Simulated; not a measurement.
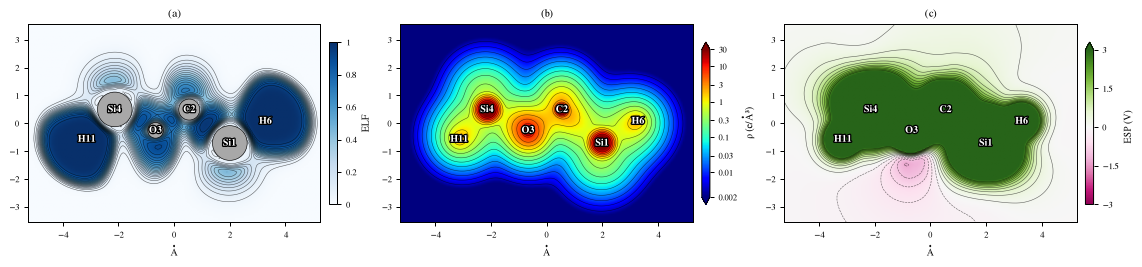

The picture shows: CH8OSi2 (SMILES [SiH3]CO[SiH3]). (a) electron localisation function; (b) electron density; (c) electrostatic potential on the plane of atoms C2, O3 and Si4. Grey discs cover the atomic cores in the ELF map.

Geometry: PBE0-D4/def2-TZVP.

Level of theory: RKS PBE0-D4/def2-TZVPP.

Input file:

```
crystal:
  periodic: [false, false, false]
  atoms:
    - {symbol: Si, position_ang: [-1.702052, 1.268803, 0.110631]}
    - {symbol: C, position_ang: [-0.098290, 0.353728, 0.512053]}
    - {symbol: O, position_ang: [0.235221, -0.488568, -0.581983]}
    - {symbol: Si, position_ang: [1.583574, -1.432377, -0.550279]}
    - {symbol: H, position_ang: [-1.521000, 2.096701, -1.108776]}
    - {symbol: H, position_ang: [-2.048344, 2.150439, 1.259027]}
    - {symbol: H, position_ang: [-2.799810, 0.293394, -0.109965]}
    - {symbol: H, position_ang: [0.704199, 1.079112, 0.707664]}
    - {symbol: H, position_ang: [-0.225724, -0.231850, 1.433645]}
    - {symbol: H, position_ang: [2.805469, -0.594223, -0.396007]}
    - {symbol: H, position_ang: [1.614889, -2.165745, -1.835974]}
    - {symbol: H, position_ang: [1.528768, -2.384514, 0.594166]}
basis:
  gaussian: {orbitals: def2-TZVPP}
hamiltonian: {xc: pbe0, dispersion: d4}
output: {orbitals: {seedname: orbitals}}
```

Command:

```sh
dft run in.yaml --threads 4 --pin off --events-out ev --progress --plain --max-ram 10444MiB
```

Describe what can be read from this map.

Answer. The plane passes through Si, C, O and H nuclei. C–O (1.42 Å): ρ at the midpoint is about 2 e/Å³, with its minimum of 1.7 e/Å³ about 0.5 Å from C; the ELF peaks at about 0.85 between the atoms: a shared but strongly polarised pair. Si–O (1.65 Å): the density is about 1.2 e/Å³ at the midpoint; the ELF peaks at about 0.90 between the atoms, as expected for a polar covalent bond. C–Si (1.89 Å): the density is about 0.97 e/Å³ at the midpoint; the ELF peaks at about 1 between the atoms, as expected for a shared electron pair. Si–H (1.48 Å): the density is about 0.83 e/Å³ at the midpoint; the ELF climbs to about 1 towards the hydrogen, as it does in any bond to H. The ELF also peaks beside O3, away from the bonds: lone-pair regions. Outside the dense part of the molecule the potential is most negative (−1.3 V) near O3.

Timing: the PBE0-D4/def2-TZVPP single point behind this (12 atoms in its input) took 2.5 s of wall time on 4 threads of Arm Neoverse V2. The host was shared, and the program was a development build.
